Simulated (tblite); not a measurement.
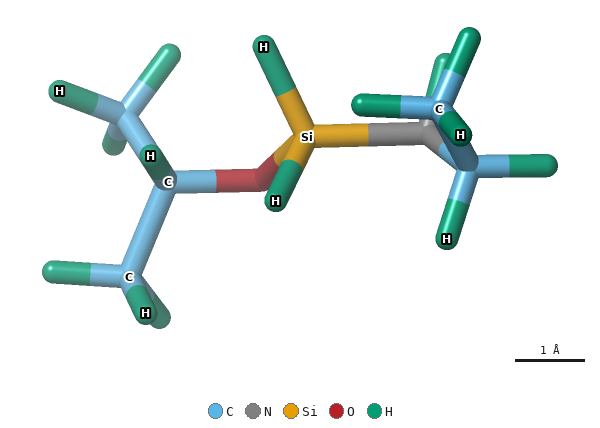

The starting structure (stick view, seen at a tilt).

# Geometry relaxation of C5H15NOSi (part 1 of 4)

C5H15NOSi, computed with GFN2-xTB geometry optimisation, gas phase (tblite 0.8.0).

It belongs to a series of runs on one base structure; here: constitutional isomer.

Log:
```
step      E/eV     max force
  0    -737.70675    3.141
  1    -738.10287    1.578
  2    -738.21167    0.886
  3    -738.24512    0.426
  4    -738.28905    0.306
  5    -738.30566    0.334
  6    -738.35015    0.436
  7    -738.38028    0.382
  8    -738.41070    0.403
  9    -738.43631    0.384
 10    -738.46833    0.512
 11    -738.49705    0.544
 12    -738.52172    0.408
 13    -738.54197    0.285
 14    -738.55935    0.326
 15    -738.57694    0.442
 16    -738.59486    0.392
 17    -738.60959    0.249
 18    -738.62283    0.263
 19    -738.63588    0.313
 20    -738.65020    0.339
 21    -738.66411    0.693
 22    -738.68532    0.331
 23    -738.70493    0.287
 24    -738.71512    0.308
 25    -738.72409    0.236
 26    -738.73532    0.214
 27    -738.74482    0.178
 28    -738.75237    0.211
 29    -738.75893    0.189
 30    -738.76663    0.249
 31    -738.77515    0.238
 32    -738.78207    0.147
 33    -738.78704    0.139
 34    -738.79177    0.168
 35    -738.79746    0.190
 36    -738.80338    0.193
 37    -738.80892    0.152
 38    -738.81383    0.170
 39    -738.81924    0.172
 40    -738.82520    0.197
 41    -738.83163    0.183
 42    -738.83744    0.192
 43    -738.84374    0.218
 44    -738.85008    0.206
 45    -738.85833    0.146
 46    -738.86368    0.152
 47    -738.87015    0.197
 48    -738.87548    0.213
 49    -738.88054    0.184
 50    -738.88285    0.161
 51    -738.88717    0.123
 52    -738.89002    0.103
 53    -738.89311    0.092
 54    -738.89510    0.099
 55    -738.89748    0.110
 56    -738.89936    0.102
 57    -738.90115    0.105
 58    -738.90285    0.108
 59    -738.90519    0.128
 60    -738.90802    0.141
 61    -738.91063    0.102
 62    -738.91261    0.096
 63    -738.91430    0.107
 64    -738.91611    0.112
 65    -738.91810    0.127
 66    -738.92032    0.098
 67    -738.92241    0.100
 68    -738.92405    0.098
 69    -738.92569    0.101
 70    -738.92768    0.104
 71    -738.92963    0.104
 72    -738.93141    0.096
 73    -738.93315    0.089
 74    -738.93531    0.097
 75    -738.93817    0.109
 76    -738.94159    0.111
 77    -738.94460    0.109
 78    -738.94696    0.107
 79    -738.94854    0.085
 80    -738.95016    0.076
 81    -738.95134    0.090
 82    -738.95236    0.079
 83    -738.95319    0.066
 84    -738.95414    0.070
 85    -738.95516    0.071
 86    -738.95613    0.069
 87    -738.95697    0.085
 88    -738.95777    0.088
 89    -738.95875    0.087
 90    -738.96006    0.085
 91    -738.96132    0.070
 92    -738.96261    0.080
 93    -738.96383    0.092
 94    -738.96484    0.083
 95    -738.96569    0.073
 96    -738.96653    0.081
 97    -738.96744    0.065
 98    -738.96827    0.078
 99    -738.96888    0.072
100    -738.96939    0.050
101    -738.96999    0.053
102    -738.97076    0.067
103    -738.97157    0.075
104    -738.97223    0.052
105    -738.97274    0.051
106    -738.97322    0.049
107    -738.97367    0.068
108    -738.97404    0.054
109    -738.97429    0.031
110    -738.97450    0.033
111    -738.97475    0.050
112    -738.97510    0.076
113    -738.97548    0.067
114    -738.97582    0.040
115    -738.97606    0.029
116    -738.97625    0.029
117    -738.97641    0.027
118    -738.97654    0.020
119    -738.97665    0.022
120    -738.97676    0.023
121    -738.97686    0.022
122    -738.97693    0.018
123    -738.97698    0.018
124    -738.97705    0.019
125    -738.97715    0.022
126    -738.97730    0.029
127    -738.97752    0.032
128    -738.97780    0.038
129    -738.97813    0.050
130    -738.97847    0.054
131    -738.97881    0.048
132    -738.97916    0.038
133    -738.97947    0.035
134    -738.97968    0.025
135    -738.97983    0.022
136    -738.97996    0.022
137    -738.98008    0.026
138    -738.98019    0.025
139    -738.98027    0.017
140    -738.98033    0.018
141    -738.98038    0.015
142    -738.98043    0.014
143    -738.98047    0.015
144    -738.98050    0.016
145    -738.98053    0.015
146    -738.98056    0.013
147    -738.98059    0.014
148    -738.98064    0.011
149    -738.98068    0.012
150    -738.98071    0.011
151    -738.98074    0.012
152    -738.98077    0.011
153    -738.98079    0.009
```

Trajectory as extended XYZ (Å, eV, eV/Å), 36 of the 154 frames kept, from step=0 to step=153:
```
23
Properties=species:S:1:pos:R:3:forces:R:3 step=0 energy=-737.70675
C    -3.3952    0.2417   -0.3198   -0.9360   1.0670  -0.9060
C    -2.9038   -0.7085    0.7135    0.2660  -1.0400   0.8580
N    -1.7490   -0.1202    1.3861    0.6300   1.2520  -0.6500
Si   -0.4578    0.2307    0.2191    1.4230  -1.1280   2.0650
O     1.0763   -0.2724    0.8874   -2.7610   0.4750  -1.4210
C     1.9977    0.0075   -0.1271    0.3410   0.5230   0.1610
C     2.9230    1.0787    0.4065    0.1990   1.3050  -0.4420
C     2.7254   -1.2181   -0.6042   -0.1510  -1.2360  -0.5240
H    -2.5131    0.5412   -0.9461   -1.3040  -0.0880   0.4400
H    -3.8104    1.1400    0.2199    0.3940  -0.6730  -0.8290
H    -4.1924   -0.1880   -0.9773    0.6100   0.3870   0.5750
H    -2.5681   -1.6593    0.2254   -0.2680   0.6200   0.5480
H    -3.6807   -0.9486    1.4967    0.6120   0.1460  -0.7750
H    -2.0400    0.8039    1.7903    0.2400  -1.2950  -0.1830
H    -0.2812    1.6601   -0.0762   -0.1960  -0.0330  -0.0090
H    -0.5853   -0.5620   -1.0073   -0.0380   0.0020   0.0670
H     1.4924    0.4552   -1.0149    0.2890  -0.2350   0.3320
H     2.2927    1.8003    0.9642    0.5220  -0.4610  -0.0440
H     3.7330    0.6911    1.0380   -0.3970   0.1940  -0.2820
H     3.3070    1.6477   -0.4714    0.2430  -0.4250   0.7330
H     3.6029   -0.9039   -1.1953   -0.3220  -0.3600   0.4310
H     2.0326   -1.7777   -1.2797    0.6080   0.2420   0.4720
H     2.9891   -1.9121    0.2284   -0.0050   0.7600  -0.6170
23
Properties=species:S:1:pos:R:3:forces:R:3 step=4 energy=-738.28905
C    -3.4232    0.2481   -0.3227   -0.1820   0.1690  -0.1560
C    -2.8800   -0.7014    0.7202   -0.1210  -0.1680   0.0260
N    -1.7254   -0.1014    1.3494    0.0870  -0.0870   0.1530
Si   -0.4339    0.2037    0.2632    0.2580   0.0010  -0.0890
O     1.0118   -0.2697    0.8223   -0.1400  -0.0720   0.0250
C     2.0066    0.0218   -0.1291    0.0280   0.0420  -0.0950
C     2.9237    1.1066    0.3987    0.0730   0.1090   0.0010
C     2.7116   -1.2308   -0.6094    0.0670  -0.1500  -0.0490
H    -2.5894    0.5490   -0.9404   -0.1020   0.1240  -0.2610
H    -3.8056    1.1315    0.1752   -0.1710   0.1530  -0.0330
H    -4.1872   -0.1771   -0.9584   -0.2380  -0.1460   0.0530
H    -2.5745   -1.6370    0.2569    0.1020  -0.0650  -0.0330
H    -3.6452   -0.9403    1.4659    0.0780   0.0740   0.0880
H    -2.0302    0.7479    1.8032    0.0750  -0.0840   0.2850
H    -0.3045    1.6358   -0.0716   -0.1610   0.0360  -0.0110
H    -0.5932   -0.5501   -0.9839   -0.1440  -0.0430  -0.0820
H     1.5173    0.4454   -1.0068    0.0170   0.1240  -0.2650
H     2.3175    1.7950    0.9787    0.0660   0.0790   0.0700
H     3.7125    0.7077    1.0232    0.0660  -0.0460   0.1000
H     3.3469    1.6415   -0.4473    0.1900   0.0230   0.0980
H     3.5910   -0.9345   -1.1712    0.1080  -0.0710  -0.0310
H     2.0495   -1.7859   -1.2702    0.0010  -0.0590   0.0620
H     2.9993   -1.8789    0.2100    0.0430   0.0570   0.1430
23
Properties=species:S:1:pos:R:3:forces:R:3 step=9 energy=-738.43631
C    -3.4873    0.2697   -0.3471    0.0550  -0.1750   0.1540
C    -2.8737   -0.6819    0.7032   -0.0730   0.1360   0.0240
N    -1.6977   -0.1317    1.3505   -0.0790   0.0100  -0.1620
Si   -0.4272    0.1972    0.2426   -0.2510   0.1180  -0.2040
O     1.0207   -0.2886    0.7612    0.1720   0.2970  -0.1610
C     2.0300    0.0438   -0.1758    0.1810   0.0220   0.0060
C     2.9501    1.1233    0.4095    0.0870  -0.1890   0.0280
C     2.7327   -1.2427   -0.6077    0.1000   0.1580   0.0720
H    -2.7171    0.5981   -1.0429   -0.1170  -0.1740   0.0280
H    -3.8799    1.1744    0.1243   -0.0230  -0.2530   0.0630
H    -4.2834   -0.2211   -0.9098    0.0700   0.0600   0.1850
H    -2.5519   -1.6333    0.2609   -0.2340   0.2750  -0.1310
H    -3.6030   -0.9091    1.4873   -0.1110   0.0060  -0.1160
H    -1.9735    0.6474    1.9328    0.1600  -0.1010   0.0610
H    -0.3909    1.6395   -0.0759    0.0340  -0.0110  -0.0380
H    -0.6646   -0.5559   -1.0000   -0.0270   0.0520   0.0140
H     1.5639    0.4752   -1.0793    0.1290  -0.0510   0.1950
H     2.3671    1.8251    1.0079    0.0010  -0.1020  -0.2160
H     3.7136    0.6983    1.0538   -0.0370  -0.1660   0.0970
H     3.4584    1.6562   -0.3922   -0.0970   0.0070   0.0240
H     3.6272   -0.9966   -1.1712    0.0320  -0.0130  -0.0930
H     2.0606   -1.8292   -1.2365    0.1100   0.0470   0.1650
H     3.0211   -1.8315    0.2602   -0.0820   0.0470   0.0060
23
Properties=species:S:1:pos:R:3:forces:R:3 step=13 energy=-738.54197
C    -3.5343    0.2648   -0.3436   -0.1930   0.0980   0.0140
C    -2.8905   -0.6464    0.7010    0.0190  -0.0700   0.0320
N    -1.6884   -0.1414    1.3227    0.1190   0.0300  -0.0550
Si   -0.4493    0.2144    0.1916    0.1100   0.1190  -0.0780
O     1.0318   -0.2236    0.6846   -0.1860  -0.0030   0.1280
C     2.0860    0.0673   -0.2095   -0.1370   0.0140   0.0580
C     3.0027    1.1049    0.4246    0.0180   0.1000  -0.0190
C     2.7803   -1.2310   -0.5936   -0.0720  -0.0720   0.0320
H    -2.8364    0.5857   -1.1140    0.0410  -0.1590   0.1790
H    -3.9474    1.1543    0.1151    0.0150   0.1830   0.1790
H    -4.3529   -0.2548   -0.8277   -0.1150  -0.1440  -0.0390
H    -2.5937   -1.5762    0.2185   -0.1250  -0.1310  -0.0720
H    -3.6123   -0.8837    1.4857   -0.0910   0.0060  -0.0270
H    -1.8826    0.5373    2.0464    0.0670  -0.0990  -0.1260
H    -0.4468    1.6594   -0.0978    0.0470   0.0450  -0.1380
H    -0.7295   -0.5557   -1.0276    0.0420   0.0570  -0.0160
H     1.6344    0.4982   -1.1067    0.1680   0.1310  -0.1900
H     2.4007    1.8202    0.9771   -0.0830  -0.0430   0.0890
H     3.7102    0.6431    1.1072    0.0010  -0.0040  -0.0200
H     3.5260    1.6643   -0.3437    0.2130  -0.1170  -0.0520
H     3.6681   -1.0434   -1.1945   -0.0270   0.0200   0.1470
H     2.0948   -1.8477   -1.1683   -0.0410   0.0030  -0.0630
H     3.0242   -1.7829    0.3085    0.2110   0.0350   0.0370
23
Properties=species:S:1:pos:R:3:forces:R:3 step=17 energy=-738.60959
C    -3.6042    0.2693   -0.3230    0.0620  -0.0620   0.0610
C    -2.9048   -0.6342    0.6991   -0.1420  -0.0830  -0.0630
N    -1.6682   -0.1483    1.2775   -0.1910  -0.1010  -0.1240
Si   -0.4555    0.2537    0.1369   -0.0930  -0.0150   0.0190
O     1.0174   -0.1724    0.6496    0.1620   0.0620  -0.1480
C     2.1021    0.0870   -0.2228    0.1180  -0.0040  -0.0740
C     3.0359    1.1027    0.4325   -0.0570  -0.0780   0.0360
C     2.7925   -1.2295   -0.5700   -0.0020   0.0160   0.0400
H    -2.9129    0.5397   -1.1142   -0.0220   0.0930   0.0390
H    -3.9865    1.1741    0.1461    0.0070  -0.0630  -0.0680
H    -4.4209   -0.2979   -0.7723   -0.0380   0.1970   0.1270
H    -2.6576   -1.5615    0.1781    0.0010  -0.0880   0.0830
H    -3.6324   -0.8667    1.4790    0.1410  -0.0470   0.1950
H    -1.8037    0.4382    2.0870   -0.0070  -0.0410  -0.1310
H    -0.4704    1.6912   -0.1522    0.0410   0.1480  -0.1640
H    -0.7601   -0.5395   -1.0528    0.0610   0.0250  -0.1550
H     1.7249    0.5366   -1.1540   -0.0300  -0.0700   0.0880
H     2.4099    1.8078    0.9741    0.1340   0.0900   0.0060
H     3.7035    0.6085    1.1354   -0.0270   0.0710  -0.0050
H     3.6182    1.6369   -0.3186   -0.0260  -0.1180   0.1200
H     3.6842   -1.0667   -1.1725   -0.0540   0.1190   0.0470
H     2.1095   -1.8605   -1.1331   -0.0210  -0.0290   0.0650
H     3.0745   -1.7416    0.3461   -0.0170  -0.0230   0.0060
23
Properties=species:S:1:pos:R:3:forces:R:3 step=22 energy=-738.68532
C    -3.6801    0.2602   -0.2814   -0.0890   0.0530  -0.0370
C    -2.9575   -0.6572    0.6944    0.2620   0.0010   0.1270
N    -1.6786   -0.1785    1.1781    0.2540   0.1220   0.0260
Si   -0.4825    0.3062    0.0486    0.0530   0.0290  -0.1660
O     1.0085   -0.0866    0.5589   -0.2890  -0.0720   0.1440
C     2.1449    0.1104   -0.2490   -0.2090   0.0490   0.1610
C     3.0739    1.0852    0.4584    0.1330   0.0840   0.0490
C     2.8128   -1.2267   -0.5302    0.0430   0.0280  -0.0140
H    -3.0185    0.5186   -1.0997   -0.0280  -0.0180  -0.0630
H    -4.0298    1.1805    0.1708    0.0570   0.0860   0.2100
H    -4.5401   -0.2755   -0.6651   -0.1510   0.0060  -0.1360
H    -2.7489   -1.5885    0.1617   -0.0870  -0.1030   0.0660
H    -3.6060   -0.8719    1.5478    0.0500  -0.0500  -0.0200
H    -1.7177    0.2872    2.0719   -0.0750  -0.0180  -0.1260
H    -0.4856    1.7591   -0.2822   -0.0610  -0.2210   0.0230
H    -0.7677   -0.4972   -1.1424    0.0180   0.0430  -0.1460
H     1.8272    0.5602   -1.1969    0.0030  -0.0160  -0.0790
H     2.4736    1.8321    0.9705    0.0470   0.0710  -0.0550
H     3.6901    0.5780    1.1898   -0.0050  -0.1230   0.1890
H     3.7343    1.5672   -0.2523    0.0380   0.1070  -0.0980
H     3.6935   -1.0520   -1.1372    0.0830  -0.0700  -0.1400
H     2.1252   -1.8854   -1.0564    0.0550   0.0230   0.0450
H     3.1244   -1.6984    0.3979   -0.1030  -0.0120   0.0370
23
Properties=species:S:1:pos:R:3:forces:R:3 step=26 energy=-738.73532
C    -3.7354    0.2572   -0.2493    0.0370  -0.0220   0.0590
C    -2.9605   -0.6726    0.6982   -0.1710   0.0070  -0.1290
N    -1.6589   -0.1867    1.1048   -0.1050  -0.0800  -0.0010
Si   -0.4989    0.3332   -0.0394    0.0420  -0.1330  -0.1130
O     0.9751   -0.0442    0.5215    0.1680  -0.0150  -0.0080
C     2.1489    0.1319   -0.2401    0.1430  -0.0370  -0.0260
C     3.1103    1.0804    0.4853   -0.1090  -0.0160  -0.0100
C     2.8282   -1.2128   -0.5026   -0.0420  -0.0030   0.0310
H    -3.0972    0.5031   -1.0941   -0.0990  -0.0170   0.0130
H    -4.0360    1.1894    0.2278    0.1070  -0.1010   0.1010
H    -4.6334   -0.2436   -0.6148    0.1140   0.0330   0.0800
H    -2.8205   -1.6255    0.1746    0.0620   0.0420  -0.0120
H    -3.5628   -0.8838    1.5897    0.0730   0.0860  -0.0780
H    -1.6737    0.1979    2.0326    0.1270   0.1310   0.0020
H    -0.5068    1.7715   -0.3699   -0.0830  -0.0070  -0.0060
H    -0.7641   -0.4603   -1.2420   -0.0030   0.0180  -0.1080
H     1.8880    0.5658   -1.2184   -0.0460   0.0490   0.1480
H     2.5328    1.8686    0.9589    0.0170   0.0580   0.0230
H     3.6713    0.5460    1.2524   -0.1000   0.0720  -0.0570
H     3.8067    1.5317   -0.2199   -0.0250  -0.0950   0.0590
H     3.7032   -1.0525   -1.1332   -0.0860  -0.0650   0.0860
H     2.1446   -1.8951   -1.0000   -0.0330   0.0450  -0.0570
H     3.1343   -1.6726    0.4342    0.0110   0.0510   0.0050
23
Properties=species:S:1:pos:R:3:forces:R:3 step=31 energy=-738.77515
C    -3.7587    0.2537   -0.2127    0.0360   0.0290  -0.0300
C    -2.9702   -0.6933    0.6845    0.2270   0.0090   0.0710
N    -1.6484   -0.2099    1.0373    0.1000  -0.0500  -0.0400
Si   -0.4965    0.3093   -0.1230   -0.0630  -0.0140   0.1450
O     0.9668   -0.0279    0.5004   -0.1080  -0.0340   0.0030
C     2.1598    0.1419   -0.2267   -0.1270   0.0730  -0.0070
C     3.1105    1.0847    0.5077    0.0380  -0.0180   0.0460
C     2.8224   -1.2090   -0.4766    0.0050   0.0430  -0.0250
H    -3.1632    0.4972   -1.0841    0.0560   0.0750  -0.0480
H    -3.9910    1.1700    0.3197   -0.0180   0.0790  -0.0020
H    -4.6803   -0.2039   -0.5584   -0.0880  -0.0610   0.1300
H    -2.8545   -1.6551    0.1762    0.0330   0.0130  -0.0800
H    -3.5198   -0.8746    1.6092   -0.0920  -0.0360   0.0210
H    -1.6133    0.1919    1.9612    0.0380   0.0230  -0.1200
H    -0.5439    1.7535   -0.4372   -0.0220  -0.0210  -0.0090
H    -0.7451   -0.4282   -1.3634    0.0320  -0.0840  -0.0210
H     1.9062    0.5889   -1.1932    0.0190   0.0610  -0.1260
H     2.5734    1.9185    0.9534   -0.0730  -0.0480  -0.0830
H     3.6263    0.5462    1.2960    0.0090   0.0100   0.1230
H     3.8483    1.4736   -0.1888    0.0270   0.0040   0.0080
H     3.6924   -1.0670   -1.1092    0.0970  -0.0070  -0.0250
H     2.1361   -1.8834   -0.9811   -0.0580   0.0060   0.0650
H     3.1378   -1.6502    0.4648   -0.0700  -0.0510   0.0050
```

The GFN2-xTB geometry optimisation behind this (23 atoms in its input) needed 1.1 s of wall time on one thread of Arm Neoverse V2, with a peak memory of 0.18 GiB. The host was shared with other jobs, which can slow a run.
